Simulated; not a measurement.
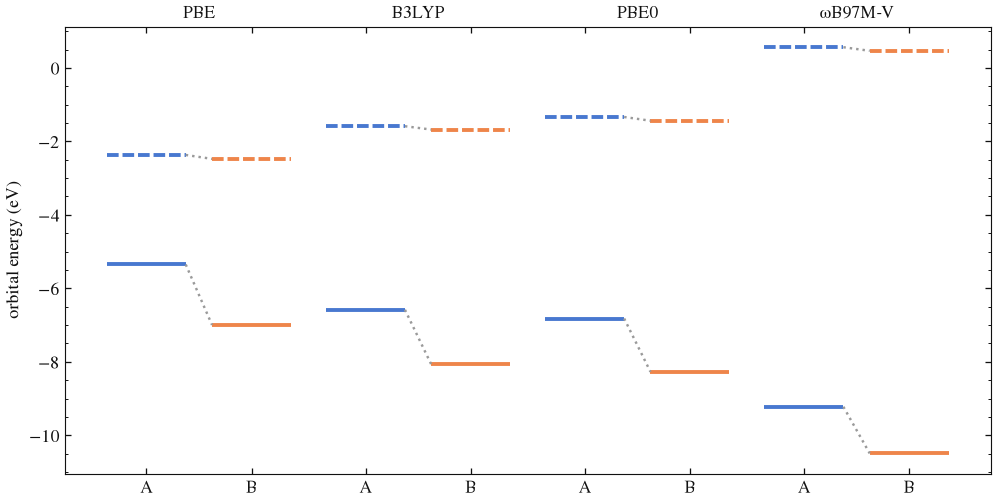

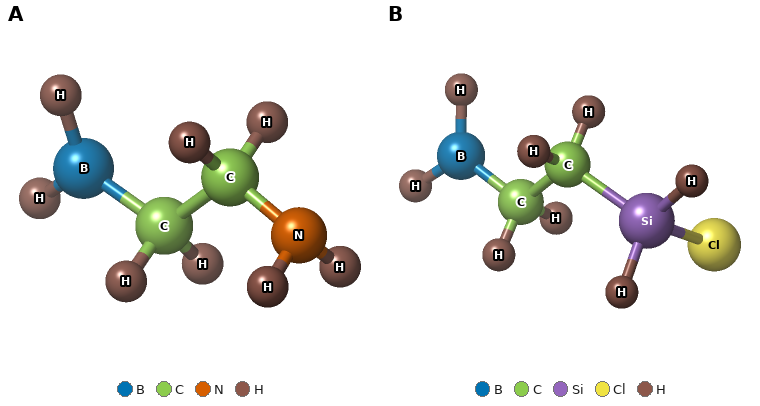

One change: A, C₂H₈BN (SMILES BCCN), becomes B, C₂H₈BClSi (SMILES BCC[SiH2]Cl). NH₂ on C is replaced by SiH₂Cl (bound through Si). HOMO (solid) and LUMO (dashed) computed in def2-TZVPP at PBE0-D4/def2-TZVP geometries, both minima by their frequencies, gas phase. Empty levels above zero depend strongly on the basis.

What does the change do to HOMO and LUMO?

Answer. PBE: the HOMO falls by 1.65 eV, the LUMO falls by 0.11 eV, and the separation goes from 2.98 to 4.52 eV. B3LYP: the HOMO falls by 1.49 eV, the LUMO falls by 0.09 eV, and the separation goes from 5.00 to 6.39 eV. PBE0: the HOMO falls by 1.45 eV, the LUMO falls by 0.10 eV, and the separation goes from 5.49 to 6.83 eV. ωB97M-V: the HOMO falls by 1.27 eV, the LUMO falls by 0.10 eV, and the separation goes from 9.78 to 10.96 eV.

Do the functionals agree on the effect?

Answer. They agree on the direction for both levels; the HOMO shift lies between −1.65 and −1.27 eV and the LUMO shift between −0.11 and −0.09 eV, while the separations themselves differ by up to 6.8 eV between functionals.

Caveats: one conformer of each flexible molecule.
